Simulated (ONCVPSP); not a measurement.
- Element: tantalum
- Generator: ONCVPSP 4.0.1
- Type: optimised norm-conserving Vanderbilt (ONCV)
- Functional: PBE
- Relativity: fully relativistic
- Frozen core: [Kr] 4d10
- Valence charge: 27
- Reference configuration: 4f14 5s2 5p6 5d3 6s2
- Partial waves: 5s+6s: rc 1.75 bohr, ncon 5, nbas 10, qcut 5.7 1/bohr, 3 projectors, debl 1.1 Ha; 5p: rc 2.05 bohr, ncon 4, nbas 9, qcut 5.2 1/bohr, 1 projector; 5d: rc 2.85 bohr, ncon 4, nbas 8, qcut 6.1 1/bohr, 2 projectors, debl 1.3 Ha; 4f: rc 0.95 bohr, ncon 4, nbas 9, qcut 15 1/bohr, 2 projectors, debl 0.4 Ha
- Local potential: polynomial inside 0.80 bohr (lpopt 5, dvloc0 -1.5 Ha)
- Core correction: Teter function, fcfact 5.5, rcfact 1.35

In the f channel the program set the typed energies aside and used -0.873, 0.250 Ha.

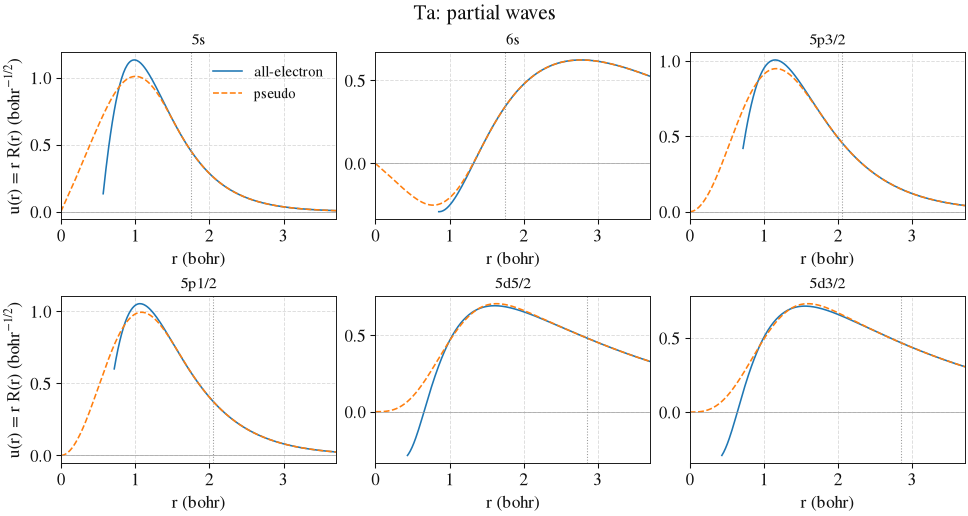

All-electron valence functions (solid) with their pseudo partners (dashed). Dotted lines mark the matching radii. The all-electron curves start outside the innermost oscillations, which aren't drawn.

Pseudo-waves: 5s has no node; 6s has a node at about 1.3 bohr; 5p3/2 has no node; 5p1/2 has no node; 5d5/2 has no node; 5d3/2 has no node. A node in 6s is expected, since a lower shell of the same l is also in the valence and the two must stay orthogonal.

- Cutoffs needed: 204 Ha and 391 Ha (the cutoffs at which the residual kinetic energy of the hardest occupied pseudo-wave falls to 1 and 0.1 mHa per electron)
- Ghost test: GHOST(-) flagged for s at -124.7 eV, p3/2 at -97.7 eV, p1/2 at -64.5 eV; GHOST(+) flagged for d5/2 at 64.6 eV, d3/2 at 99.7 eV (flags above 300 eV left out)
- Configuration tests: 1 of 4 tests not solved
- rms error of d²Exc/dni dnj: 6.08 mHa without and 3.26 mHa with the model core

Cost: the ONCVPSP run behind this took 11 s on one thread (processor not recorded).
